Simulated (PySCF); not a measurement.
## C2H5Cl3Si: geometry relaxation

The run: geometry relaxation of C2H5Cl3Si. Method and program: PBE0-D3(BJ)/def2-SVP geometry optimisation, gas phase (PySCF 2.14.0).

It belongs to a series of runs on one base structure; here: H on C replaced by CH2SiH3.

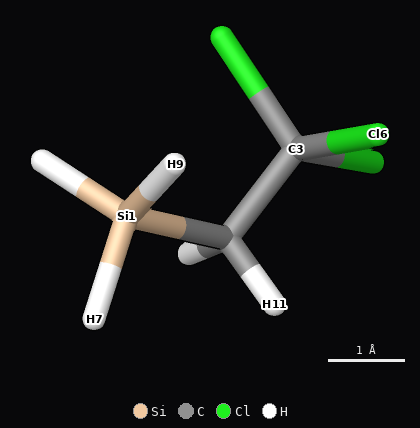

*The starting structure (stick view, seen at a tilt; atoms are numbered from 1 in the order of the input).*

Bond lengths as drawn: C–C 1.51 Å, C–Cl 1.77 to 1.78 Å, C–H 1.08 to 1.10 Å, C–Si 1.95 Å and H–Si 1.45 to 1.47 Å.

### The input
```
{"job": {"xc": "PBE0", "basis": "def2-SVP", "d3": "d3bj", "grid": 1, "shake": 0.01, "kind": "geom"}, "charge": 0, "multiplicity": 1}
Si     1.551430    -0.200580    -0.170900
C     -0.176990     0.703500    -0.097400
C     -1.314430    -0.235480     0.203020
Cl    -1.211080    -1.640840    -0.870510
Cl    -2.897690     0.545690    -0.002170
Cl    -1.203350    -0.813700     1.885100
H      2.530070     0.882630     0.021420
H      1.698720    -0.767760    -1.503360
H      1.618230    -1.172540     0.897780
H     -0.378050     1.180310    -1.045430
H     -0.178750     1.492940     0.666790
```

The first line tells a small driver script what to run in PySCF; the rest is the geometry in Å.

Command:
```bash
OMP_NUM_THREADS=1 python <driver script> task.json out
```

### The program's output
```
step   0  E = -1748.05495500  max force = 0.024088
step   1  E = -1748.05802615  max force = 0.005000
step   2  E = -1748.05845521  max force = 0.002161
step   3  E = -1748.05850475  max force = 0.000743
step   4  E = -1748.05851329  max force = 0.000260
optimisation converged
```

### Trajectory as extended XYZ (Å, eV, eV/Å), 5 frames, from step=0 to step=4
```
11
Properties=species:S:1:pos:R:3:forces:R:3 step=0 energy=-47566.99816
Si    1.5514   -0.2006   -0.1709   -1.0913   1.2386  -0.0872
C    -0.1770    0.7035   -0.0974    0.5474  -0.5256   0.6444
C    -1.3144   -0.2355    0.2030    0.0738   0.0158   0.2372
Cl   -1.2111   -1.6408   -0.8705   -0.1832  -0.3603  -0.3206
Cl   -2.8977    0.5457   -0.0022   -0.1074   0.1185  -0.0904
Cl   -1.2033   -0.8137    1.8851   -0.0169  -0.0305   0.2060
H     2.5301    0.8826    0.0214    0.4019   0.2002   0.0726
H     1.6987   -0.7678   -1.5034    0.1945  -0.3559  -0.5408
H     1.6182   -1.1725    0.8978    0.1642  -0.6237   0.5374
H    -0.3780    1.1803   -1.0454   -0.0469   0.2790  -0.7322
H    -0.1787    1.4929    0.6668    0.0638   0.0436   0.0737
11
Properties=species:S:1:pos:R:3:forces:R:3 step=1 energy=-47567.08173
Si    1.8759   -0.8326   -0.0909   -0.2377  -0.2571  -0.0555
C     0.0725   -0.1890   -0.1188    0.1311   0.1390  -0.0960
C    -1.0282   -1.1873    0.1574   -0.0222  -0.1029  -0.1351
Cl   -0.9377   -2.5800   -0.9762    0.0907   0.1991   0.1581
Cl   -2.6197   -0.4032   -0.0605   -0.0276  -0.0115   0.0181
Cl   -0.9237   -1.7931    1.8283   -0.0009  -0.0207  -0.0123
H     2.8046    0.3167    0.1186   -0.0752   0.0543  -0.0012
H     2.1744   -1.4760   -1.4028    0.0541   0.0229   0.0034
H     2.0469   -1.8307    1.0027    0.0505   0.0412   0.0095
H    -0.1176    0.2518   -1.1156    0.0341  -0.0554   0.1259
H    -0.0367    0.6242    0.6173    0.0031  -0.0089  -0.0149
11
Properties=species:S:1:pos:R:3:forces:R:3 step=2 energy=-47567.09341
Si    1.8575   -0.8524   -0.0944   -0.0263  -0.1111  -0.0325
C     0.0743   -0.1799   -0.1156   -0.0045   0.1050   0.0497
C    -1.0247   -1.1774    0.1586   -0.0281  -0.0630  -0.0977
Cl   -0.8930   -2.5568   -0.9730   -0.0128   0.0034   0.0169
Cl   -2.6265   -0.4148   -0.0647    0.0218  -0.0134   0.0156
Cl   -0.9203   -1.7928    1.8258   -0.0191   0.0130   0.0311
H     2.7677    0.3120    0.1111   -0.0018   0.0307  -0.0015
H     2.1693   -1.4926   -1.4046    0.0212   0.0184   0.0084
H     2.0440   -1.8387    1.0062    0.0208   0.0226   0.0045
H    -0.1111    0.2597   -1.1094    0.0061  -0.0033   0.0033
H    -0.0267    0.6343    0.6198    0.0227  -0.0023   0.0022
11
Properties=species:S:1:pos:R:3:forces:R:3 step=3 energy=-47567.09476
Si    1.8571   -0.8588   -0.0968   -0.0020  -0.0112  -0.0090
C     0.0752   -0.1804   -0.1121   -0.0182  -0.0032   0.0328
C    -1.0279   -1.1780    0.1565   -0.0158  -0.0025  -0.0382
Cl   -0.8956   -2.5598   -0.9697    0.0024   0.0034   0.0064
Cl   -2.6271   -0.4134   -0.0709   -0.0001   0.0050  -0.0108
Cl   -0.9356   -1.7880    1.8274    0.0139   0.0004   0.0227
H     2.7557    0.3165    0.1074    0.0059   0.0042  -0.0037
H     2.1781   -1.4919   -1.4075    0.0002   0.0037   0.0007
H     2.0584   -1.8396    1.0053    0.0016   0.0064   0.0085
H    -0.1074    0.2611   -1.1048    0.0021   0.0096  -0.0166
H    -0.0205    0.6329    0.6248    0.0101  -0.0157   0.0072
11
Properties=species:S:1:pos:R:3:forces:R:3 step=4 energy=-47567.09499
Si    1.8566   -0.8604   -0.0970    0.0036   0.0106  -0.0003
C     0.0748   -0.1813   -0.1101   -0.0071  -0.0112  -0.0015
C    -1.0296   -1.1782    0.1549   -0.0010   0.0097  -0.0134
Cl   -0.8941   -2.5610   -0.9687   -0.0020   0.0000   0.0063
Cl   -2.6274   -0.4123   -0.0779    0.0032  -0.0045  -0.0036
Cl   -0.9390   -1.7848    1.8283   -0.0003  -0.0019   0.0052
H     2.7538    0.3171    0.1050    0.0019  -0.0034  -0.0039
H     2.1784   -1.4922   -1.4080   -0.0031  -0.0026  -0.0003
H     2.0618   -1.8386    1.0067   -0.0012   0.0027   0.0051
H    -0.1059    0.2626   -1.1026    0.0034   0.0089  -0.0017
H    -0.0188    0.6299    0.6290    0.0027  -0.0082   0.0082
```

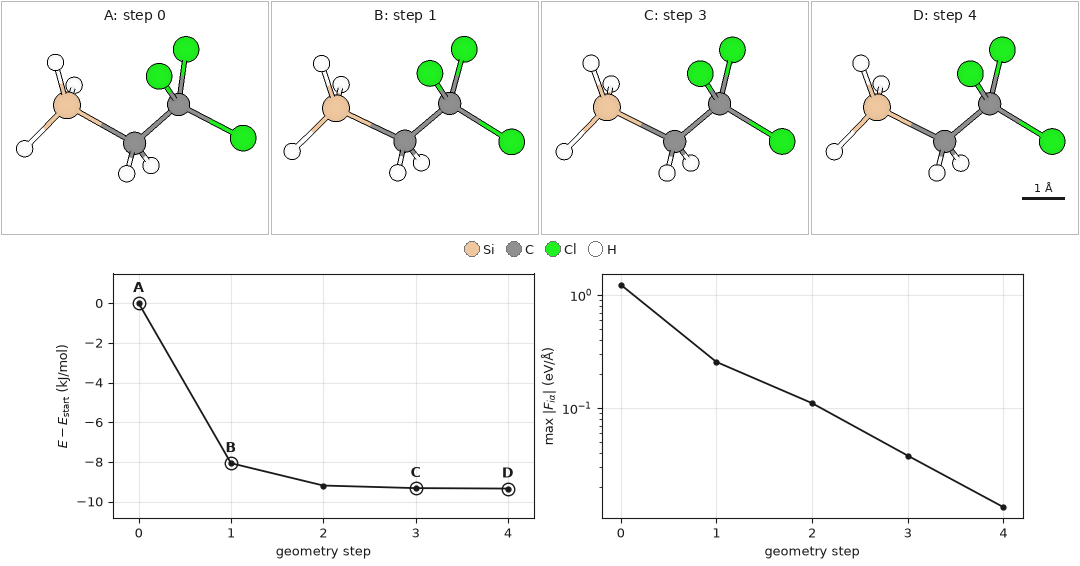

*Frames of the relaxation (ball-and-stick view, seen at a tilt) above the curves, on which the letters mark them (steps are counted from 0).*

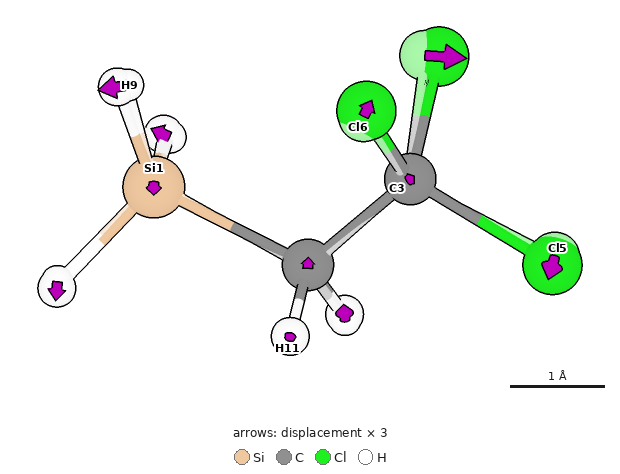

*Start (faint) and end (solid) with the displacements as pink arrows, magnified 3 times (ball-and-stick view, seen at a tilt). The two geometries are laid on each other by the best rigid fit.*

The energy falls by 9.34 kJ/mol in 4 geometry steps. The largest force component goes from 1.2 to 0.013 eV/Å. The atom that moves furthest after the best rigid fit is Cl4 (0.15 Å). Largest moves by element: Cl 0.15 Å, H 0.11 Å, Si 0.05 Å, C 0.04 Å. Among the contacts that change: Si1–C2 1.952 → 1.907 Å, Si1–H9 1.446 → 1.489 Å, Si1–H8 1.456 → 1.490 Å, C2–H10 1.080 → 1.102 Å. Among the angles that change: H8–Si1–H9 114.2° → 110.1°, Si1–C2–C3 112.8° → 116.5°, C2–Si1–H9 108.9° → 111.6°. (Atoms are counted from 1 in the order of the input.)

### Summary

- outcome: converged
- total energy: −1748.058513 hartree
- dipole moment: 1.49 D
- point group: C1
- hardware: 1 CPU thread, shared host
- wall time: 34 s
- peak memory: 0.54 GiB

Hardware used: one thread of Arm Neoverse V1. The machine was shared with other jobs.
